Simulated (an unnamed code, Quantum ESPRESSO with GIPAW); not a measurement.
# ²⁷Al MAS NMR of Al₆Si₅H₄O₂₁ glass, calculated

Hydrous aluminosilicate glass of composition Al₆Si₅H₄O₂₁, as a cell of 36 atoms that classical molecular dynamics quenched from the melt and PBE-D3(BJ) relaxed. Before the relaxation alkali ions were replaced by H on the nearest oxygen. GIPAW shieldings (PBE, Quantum ESPRESSO) of its 6 Al atoms became shifts by a line fitted to 7 measured values of crystals (zero: Al³⁺ in water), with a scatter of 4.0 ppm, and field gradients by the unnamed code gave the quadrupolar shapes. The spectrum is drawn for fast spinning at 18.8 T, each atom's line broadened by 5 ppm. The legend counts the atoms of each kind, where the number in square brackets is that of bonded anions.

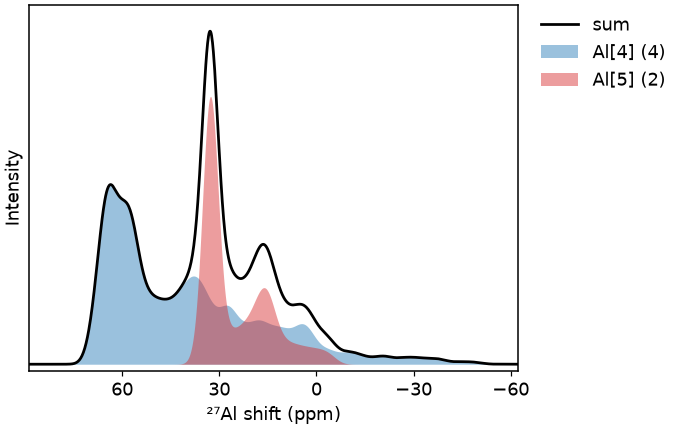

On average the isotropic shift is 70.5 ppm for Al[4] and 35.9 ppm for Al[5]. Each atom has its own shift. A real glass has so many that they merge into a smooth band; with 6 atoms single humps mean little. At 18.8 T the second-order quadrupolar effect moves the lines to the right of these isotropic shifts, by 24 ppm on average, and gives them a tail; both fall with the square of the field. The cell is small and was quenched fast, so it shows how the kinds of atom differ, not how many of each a real glass holds.

Measured cost of this study's runs, whether or not they are used above (Al6Si5H4O21, 36 atoms, k-mesh 2×2×2), on shared hosts:

| program | run | level | cutoff | hardware | wall time |
| --- | --- | --- | --- | --- | --- |
| unnamed code | cell relaxation | PBE-D3(BJ) | 420 eV | 8 threads of Arm Neoverse V1 | 2.9 min |
| unnamed code | SCF and fields at the nuclei | PBE | 420 eV | 8 threads of Arm Neoverse V1 | 7.3 s |

Each time is that of one step. Some steps read the files of earlier runs, which need not all be listed here.

[This study's Quantum ESPRESSO runs used a patched development version (8.0dev).]
